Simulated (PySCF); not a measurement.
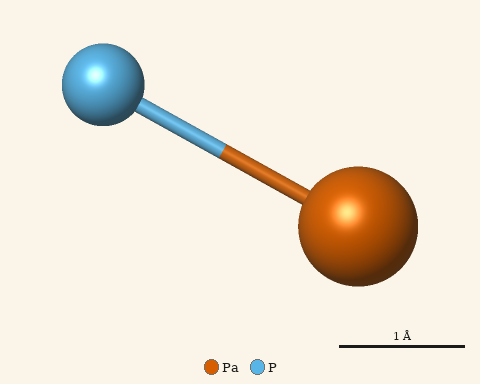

A diatomic species, drawn at its B97-3/ANO-RCC-VDZP (UKS) bond length. State: neutral, triplet. Singly occupied orbitals: φ↑ σ↑. Program: PySCF 2.14.0; spin-free X2C-1e, Gaussian nucleus.

Give the equilibrium distance, the harmonic wavenumber and the dissociation energy to ground-configuration atoms with B97-3/ANO-RCC-VDZP (UKS); PBE0/ANO-RCC-VDZP (UKS); SCS-MP2/ANO-RCC-VDZP (ROHF); r2SCAN/ANO-RCC-VDZP (UKS).

The species is PaP.

```csv
level,r_e (Å),ω_e (cm⁻¹),D_e (eV)
B97-3/ANO-RCC-VDZP (UKS),2.334,486,4.13
PBE0/ANO-RCC-VDZP (UKS),2.320,502,4.20
SCS-MP2/ANO-RCC-VDZP (ROHF),2.363,466,4.35
r2SCAN/ANO-RCC-VDZP (UKS),2.337,459,4.16
```

The run warned: the curve is not smooth near the minimum.
